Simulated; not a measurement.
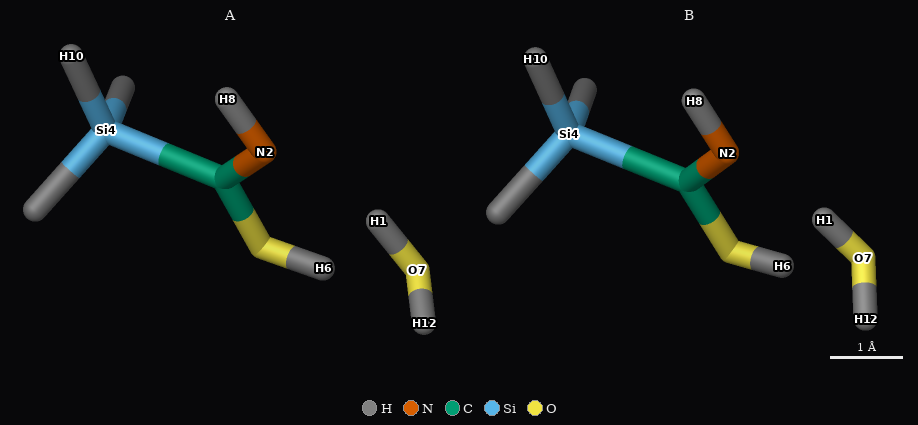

Two geometries of CH$_{7}$NO$_{2}$Si (started from a transition state, displaced along its imaginary mode), drawn at one scale. One is the start of a relaxation, the other its converged end. The picture is a stick view, seen from a free direction.

Computed with an electronic-structure code, RKS PBE0-D4/def2-TZVP. Set-up: force threshold 0.005 eV/Å; at most 200 steps.

### Which of the two is the end point?

Structure A is the relaxed one. The energy falls by 48.5 kcal/mol in 10 geometry steps. Largest force component: 14 eV/Å at the start, 0.0035 eV/Å at the end. The largest move after the best rigid fit is that of an H atom, 0.28 Å. By element the largest moves are H 0.28 Å, O 0.26 Å, C 0.08 Å, Si 0.08 Å, N 0.06 Å. Some distances before and after: H–O 0.827 → 0.994 Å, C–O 1.350 → 1.329 Å, C–N 1.263 → 1.276 Å, H–N 1.003 → 1.013 Å. Bond angles that change, for instance: H–O–H 114.6° → 106.6°, C–N–H 117.4° → 112.1°, Si–C–O 116.8° → 112.8°. The run took 12 s on 8 threads of Intel Xeon 6975P-C, with other jobs on the host.
